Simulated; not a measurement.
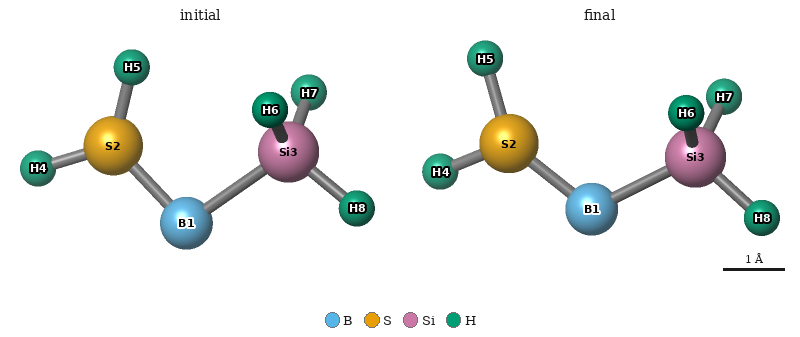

The structure of BSiH5S before (left) and after (right) a relaxation, at one scale.

A ball-and-stick model, seen at a tilt.

Level of theory: RKS PBE-D4/def2-SVP. Settings: force threshold 0.03 eV/Å; at most 250 steps.

What changed between the two?

Answer. The atom that moves furthest after the best rigid fit is H5 (0.81 Å). Largest moves by element: H 0.81 Å, B 0.25 Å, S 0.15 Å, Si 0.14 Å. Near-neighbour distances that change, for instance: B1–Si3 2.156 → 2.017 Å, S2–H5 1.360 → 1.467 Å, Si3–H6 1.482 → 1.512 Å, B1–S2 1.775 → 1.754 Å. Bond angles that change, for instance: H4–S2–H5 121.7° → 94.7°, B1–S2–H5 121.4° → 144.2°, S2–B1–Si3 99.6° → 114.5°. After 8 accepted moves (9 points after the start) the energy has fallen by 79.4 kJ/mol. Largest force component: 2.8 eV/Å at the start, 0.024 eV/Å at the end. The line search rejected the trial step at point 8 of the run, counted from 0.

The run behind this (8 atoms in its input) took 12 s on 2 threads of Arm Neoverse V1. Command: `dft run in.yaml --threads 2 --pin off --events-out ev --progress --plain --max-ram 4352MiB`. The host was shared with other jobs. The program was a development build.
